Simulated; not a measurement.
# Run report: Si$_{2}$NH$_{9}$O, nudged elastic band (part 2 of 2)

Si$_{2}$NH$_{9}$O; RHF/6-31G*. It belongs to a series of runs on one base structure; here: band between the two ends.

Geometry of the input (Å):
```
Si -0.8089  0.9190  -0.2159
O  -0.1354  -0.2171  0.7801
H  0.0836  0.0269  1.6694
H  0.0999  2.0649  -0.4125
H  -2.0762  1.4288  0.3434
H  -1.0600  0.2509  -1.4998
N  1.6111  -2.7113  1.6242
H  1.5442  -3.7072  1.5975
Si 3.1568  -1.9549  1.6132
H  4.0576  -2.7473  2.4752
H  3.8094  -1.8294  0.2870
H  3.0290  -0.5848  2.1560
H  0.8493  -2.2786  1.1417
```

### Log, continued
```
NEB iter  51: max|band force component| = 1.420e0 eV/Å  barrier→ = 2.3462 eV  barrier← = 1.8905 eV  CI = image 3  Δτ_max = 0.1003 Å  (152 SCF iters)
NEB iter  52: max|band force component| = 5.510e-1 eV/Å  barrier→ = 2.2968 eV  barrier← = 1.8411 eV  CI = image 3  Δτ_max = 0.1981 Å  (141 SCF iters)
NEB iter  53: max|band force component| = 3.869e-1 eV/Å  barrier→ = 2.2749 eV  barrier← = 1.8192 eV  CI = image 3  Δτ_max = 0.0321 Å  (150 SCF iters)
NEB iter  54: max|band force component| = 1.807e-1 eV/Å  barrier→ = 2.2690 eV  barrier← = 1.8133 eV  CI = image 3  Δτ_max = 0.1241 Å  (134 SCF iters)
NEB iter  55: max|band force component| = 1.638e-1 eV/Å  barrier→ = 2.2641 eV  barrier← = 1.8083 eV  CI = image 3  Δτ_max = 0.0621 Å  (149 SCF iters)
NEB iter  56: max|band force component| = 8.402e-2 eV/Å  barrier→ = 2.2614 eV  barrier← = 1.8057 eV  CI = image 3  Δτ_max = 0.0621 Å  (153 SCF iters)
NEB iter  57: max|band force component| = 6.734e-2 eV/Å  barrier→ = 2.2598 eV  barrier← = 1.8041 eV  CI = image 3  Δτ_max = 0.0522 Å  (144 SCF iters)
NEB iter  58: max|band force component| = 5.070e-2 eV/Å  barrier→ = 2.2592 eV  barrier← = 1.8035 eV  CI = image 3  Δτ_max = 0.0286 Å  (147 SCF iters)
the calculation of the forces begins
reference -19385.44530954 eV, -712.4019751987 hartree; 26, 26 occupied and 60, 60 virtual orbitals, 947 factors
947 factors; integrals over basis functions are off by at most 6.3e-4 eV
mean field -19383.66199187 eV, -712.3364394831 hartree, gradient 2.0e-5 eV, S^2 0.000000; 1 other end points of the search recorded, 0 dependent functions left out
the calculation of the forces begins
reference -19383.66199187 eV, -712.3364394831 hartree; 26, 26 occupied and 60, 60 virtual orbitals, 947 factors
NEB iter  59: max|band force component| = 3.547e-2 eV/Å  barrier→ = 2.2586 eV  barrier← = 1.8029 eV  CI = image 3  Δτ_max = 0.0000 Å  (307 SCF iters)
```

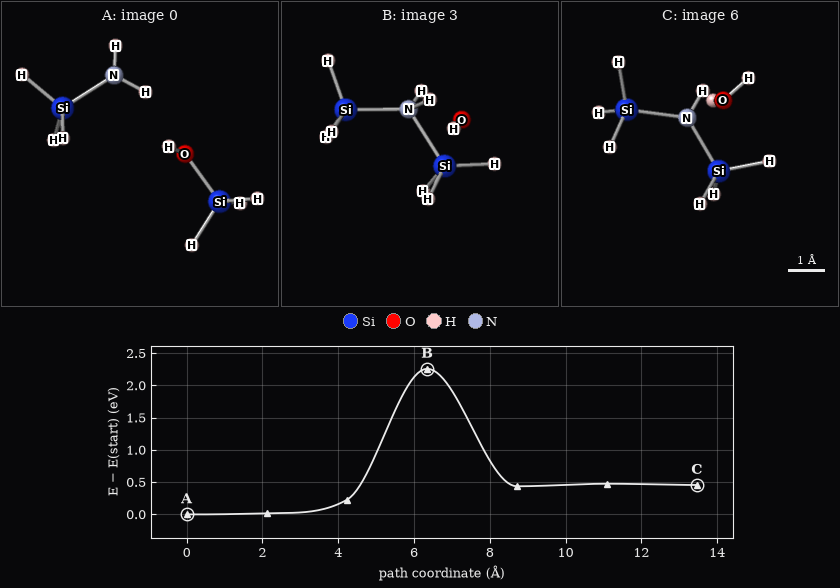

**Figure 1.** Images of the last band (counted from 0; ball-and-stick, seen at a tilt) above the energy along the path; the line is a cubic interpolation that uses the forces. The highest image is number 3, 2.259 eV above the start and 1.803 eV above the end (the climbing image); the end lies 0.456 eV above the start. A further maximum stands at image 5, 0.475 eV from the start, so the path isn't one elementary step. The path is 13.46 Å long. The band converged in 59 iterations.

```
Total energy: -19383.66199187 eV, -712.3364394831 hartree
Atom 0 at     0.127278    -0.199393     0.061448 Å, force    -0.007464     0.009107    -0.035716 eV/Å
Atom 1 at    -0.763448    -0.865477     1.749534 Å, force     0.008947     0.000897     0.017306 eV/Å
Atom 2 at    -0.826255    -0.254602     2.471965 Å, force    -0.013458    -0.004318     0.000087 eV/Å
Atom 3 at     1.052194     0.056813    -1.102345 Å, force     0.003171    -0.000932     0.005494 eV/Å
Atom 4 at     0.221009     1.126268     0.707438 Å, force    -0.002653    -0.013885     0.006171 eV/Å
Atom 5 at    -1.074218    -0.632466    -0.665192 Å, force     0.003180     0.000145     0.008536 eV/Å
Atom 6 at     1.194542    -1.599260     0.799185 Å, force    -0.015725     0.028513     0.032472 eV/Å
Atom 7 at     1.105500    -2.431033     0.237267 Å, force    -0.001721    -0.002888     0.003935 eV/Å
Atom 8 at     2.869413    -1.311918     1.306107 Å, force     0.008034    -0.007647    -0.003066 eV/Å
Atom 9 at     3.379209    -2.522743     1.970726 Å, force    -0.003368     0.000046     0.001762 eV/Å
Atom 10 at     3.721012    -0.992708     0.151152 Å, force     0.000217    -0.003522    -0.000150 eV/Å
Atom 11 at     2.839014    -0.184619     2.249277 Å, force     0.002569    -0.001211    -0.002970 eV/Å
Atom 12 at     0.315147    -1.528861     1.623036 Å, force     0.018271    -0.004305    -0.033860 eV/Å
Dipole moment:     0.482319    -0.256207     0.260125 e Å
this run last wrote the band of iteration 59 to [file]
```

### The last band as extended XYZ (Å, eV, eV/Å)
```
13
Properties=species:S:1:pos:R:3:forces:R:3 image=0 energy=-19385.92063
Si   -0.8089    0.9190   -0.2159    0.0115  -0.0211   0.0073
O    -0.1354   -0.2171    0.7801   -0.0055   0.0215   0.0009
H     0.0836    0.0269    1.6694   -0.0057  -0.0028  -0.0176
H     0.0999    2.0649   -0.4125   -0.0031  -0.0036   0.0024
H    -2.0762    1.4288    0.3434    0.0009  -0.0001  -0.0009
H    -1.0600    0.2509   -1.4998    0.0009   0.0061   0.0084
N     1.6111   -2.7113    1.6242   -0.0144  -0.0126  -0.0088
H     1.5442   -3.7072    1.5975    0.0005   0.0268   0.0003
Si    3.1568   -1.9549    1.6132    0.0163   0.0059  -0.0022
H     4.0576   -2.7473    2.4752   -0.0082   0.0081  -0.0074
H     3.8094   -1.8294    0.2870   -0.0087  -0.0021   0.0165
H     3.0290   -0.5848    2.1560    0.0024  -0.0142  -0.0063
H     0.8493   -2.2786    1.1417    0.0133  -0.0120   0.0072
13
Properties=species:S:1:pos:R:3:forces:R:3 image=1 energy=-19385.90342
Si   -0.6234    0.6761   -0.1624   -0.0010   0.0021  -0.0027
O    -0.4904   -0.2951    1.1694    0.0051   0.0027  -0.0013
H    -0.1504    0.0770    1.9715    0.0007  -0.0001  -0.0014
H     0.6989    0.9638   -0.7487   -0.0034   0.0103  -0.0013
H    -1.2625    1.9590    0.1899   -0.0079   0.0014  -0.0002
H    -1.4486   -0.0527   -1.1345    0.0006   0.0012  -0.0022
N     1.6095   -2.6965    1.4762    0.0082  -0.0089   0.0027
H     1.6389   -3.6357    1.1411   -0.0030  -0.0063   0.0075
Si    3.0366   -1.7430    1.5542   -0.0039   0.0037   0.0025
H     4.1073   -2.5314    2.1950    0.0025  -0.0023  -0.0019
H     3.5699   -1.2596    0.2575   -0.0005  -0.0018  -0.0006
H     2.7436   -0.5417    2.3666    0.0011  -0.0027   0.0010
H     0.7310   -2.2601    1.2837    0.0013   0.0005  -0.0023
13
Properties=species:S:1:pos:R:3:forces:R:3 image=2 energy=-19385.69388
Si   -0.3908    0.2896    0.0418   -0.1065   0.1036   0.0062
O    -0.7119   -0.4481    1.4938    0.0045   0.0592  -0.0514
H    -0.6823    0.0696    2.2853    0.0251   0.0534  -0.0343
H     0.9301   -0.0152   -0.5252   -0.0231   0.0028   0.1193
H    -0.4486    1.7448    0.2565   -0.1392   0.1196  -0.0793
H    -1.4052   -0.1846   -0.9088   -0.0637   0.0940  -0.0459
N     1.4925   -2.3280    1.1166    0.0936  -0.1531   0.0336
H     1.3295   -2.9179    0.3309    0.0243  -0.0971   0.0166
Si    3.0048   -1.5819    1.4144    0.0283  -0.0454   0.0322
H     3.9256   -2.4480    2.1750    0.1114   0.0131   0.0292
H     3.7026   -1.2004    0.1652   -0.0022  -0.0212   0.0043
H     2.7669   -0.3573    2.2135   -0.0196  -0.0394  -0.0012
H     0.6470   -1.9626    1.5007    0.0671  -0.0896  -0.0293
13
Properties=species:S:1:pos:R:3:forces:R:3 image=3 energy=-19383.66199
Si    0.1273   -0.1994    0.0614   -0.0075   0.0091  -0.0357
O    -0.7634   -0.8655    1.7495    0.0089   0.0009   0.0173
H    -0.8263   -0.2546    2.4720   -0.0135  -0.0043   0.0001
H     1.0522    0.0568   -1.1023    0.0032  -0.0009   0.0055
H     0.2210    1.1263    0.7074   -0.0027  -0.0139   0.0062
H    -1.0742   -0.6325   -0.6652    0.0032   0.0001   0.0085
N     1.1945   -1.5993    0.7992   -0.0157   0.0285   0.0325
H     1.1055   -2.4310    0.2373   -0.0017  -0.0029   0.0039
Si    2.8694   -1.3119    1.3061    0.0080  -0.0076  -0.0031
H     3.3792   -2.5227    1.9707   -0.0034   0.0000   0.0018
H     3.7210   -0.9927    0.1512    0.0002  -0.0035  -0.0001
H     2.8390   -0.1846    2.2493    0.0026  -0.0012  -0.0030
H     0.3151   -1.5289    1.6230    0.0183  -0.0043  -0.0339
13
Properties=species:S:1:pos:R:3:forces:R:3 image=4 energy=-19385.48496
Si    0.4905   -0.0414   -0.5676   -0.0026  -0.0061  -0.0019
O    -0.6880   -1.5487    2.8752    0.0026   0.0007  -0.0048
H    -0.5738   -0.6904    3.2594   -0.0019   0.0015   0.0016
H     1.1386    0.2432   -1.8647   -0.0004  -0.0009   0.0022
H     0.5595    1.1756    0.2609   -0.0005   0.0010   0.0006
H    -0.9131   -0.4063   -0.8259   -0.0001  -0.0006  -0.0004
N     1.2573   -1.3284    0.3214   -0.0006   0.0119   0.0018
H     1.0463   -2.2476   -0.0218    0.0000  -0.0009  -0.0016
Si    2.7021   -1.2577    1.2955    0.0088  -0.0050   0.0033
H     2.8170   -2.5189    2.0458   -0.0010   0.0016  -0.0015
H     3.9336   -1.0732    0.4995   -0.0014  -0.0006  -0.0011
H     2.5842   -0.1144    2.2181    0.0004  -0.0013   0.0002
H    -0.1939   -1.5318    2.0640   -0.0033  -0.0015   0.0015
13
Properties=species:S:1:pos:R:3:forces:R:3 image=5 energy=-19385.44531
Si    0.4970   -0.0745   -0.4134   -0.0001  -0.0001   0.0001
O    -0.7573   -0.9330    2.9199    0.0000  -0.0001   0.0000
H    -1.5555   -1.3274    2.5965    0.0001   0.0000   0.0000
H     0.9458    0.0749   -1.8139    0.0001   0.0001   0.0000
H     0.7549    1.1864    0.2988   -0.0001   0.0000   0.0001
H    -0.9472   -0.3736   -0.4375    0.0000  -0.0001   0.0000
N     1.3285   -1.3520    0.4302    0.0003  -0.0002   0.0005
H     1.0547   -2.2786    0.1636   -0.0002   0.0002  -0.0003
Si    2.8869   -1.2758    1.2119    0.0001   0.0000   0.0000
H     3.5285   -2.5972    1.0739   -0.0002  -0.0001   0.0002
H     3.7290   -0.2447    0.5762    0.0002  -0.0001  -0.0002
H     2.7733   -0.9514    2.6447   -0.0001   0.0003  -0.0001
H    -0.0784   -1.1932    2.3088    0.0000  -0.0001  -0.0001
13
Properties=species:S:1:pos:R:3:forces:R:3 image=6 energy=-19385.46490
Si    0.5374   -0.1115   -0.5363   -0.0061  -0.0044  -0.0071
O    -0.6401   -0.6917    2.9137   -0.0013  -0.0046  -0.0012
H    -1.3580   -1.3047    2.9933    0.0080   0.0036  -0.0011
H     1.1033   -0.0401   -1.9009    0.0001   0.0011  -0.0011
H     0.7601    1.1801    0.1286    0.0023  -0.0021   0.0013
H    -0.9033   -0.3974   -0.6633   -0.0002   0.0021  -0.0008
N     1.2663   -1.3665    0.4334    0.0009   0.0248   0.0058
H     0.9602   -2.2908    0.1900   -0.0014  -0.0092  -0.0016
Si    2.8010   -1.3308    1.2617    0.0058  -0.0178  -0.0017
H     3.9316   -1.6987    0.3827    0.0042   0.0021   0.0036
H     3.0194    0.0350    1.7615   -0.0069   0.0030  -0.0014
H     2.7691   -2.2946    2.3769    0.0009   0.0007  -0.0001
H    -0.0867   -1.0284    2.2183   -0.0063   0.0007   0.0055
```

### Key numbers

| quantity | value |
| --- | --- |
| outcome | converged |
| highest image above the start | 2.259 eV |
| highest image above the end | 1.803 eV |
| hardware | 1 thread of Arm Neoverse V2, 24 GiB of memory available, shared host |
| wall time | 7.6 min |
| peak memory | 0.16 GiB |

### Remarks

Whether the highest image is a saddle point, and of what order, was not checked.
